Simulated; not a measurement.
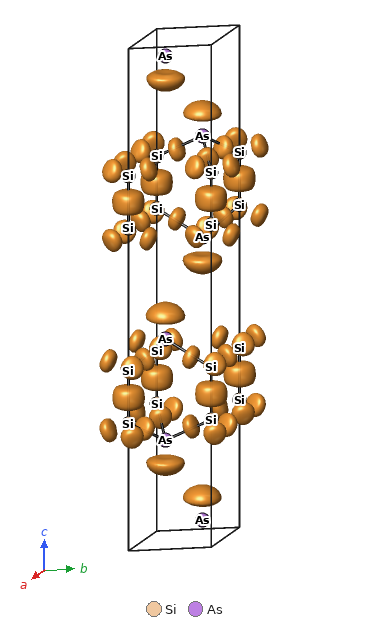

Figure 1: Si2As3. Isosurface of the ELF at 0.8 (orange), seen slightly off an axis. Only the valence region is drawn (cores and ρ < 0.01 e/Å³ removed). Sticks mark near contacts.

Space group P-3m1; a generated structure, not necessarily the stable one.

All numbers below come from DFT PBE, scalar-relativistic, plane waves, PAW.

In a PAW calculation such maps are meaningful between the atoms, not at the nuclei.

> Describe the localisation domains.

The ELF exceeds this value in twelve regions between bonded As–Si atoms (shared pairs), two regions between bonded Si–Si atoms (shared pairs) and six lobes on As, pointing away from the bonds (lone pairs), counted in one cell of 10 atoms. Any copies at cell faces, edges or corners count once.

Values along some short contacts:
Si–Si (2.36 Å): the ELF peaks at about 0.95 between the atoms: a shared electron pair. Si–As (2.40 Å): the ELF peaks at about 0.90 between the atoms: a covalent bond.

Time and hardware: the PBE cell relaxation behind this (10 atoms in its input) took 13 min (wall time) on one thread of Intel Xeon at 2.5 GHz (Skylake/Cascade Lake), with a peak memory of 0.79 GiB. The host was shared, and the program was a development build.
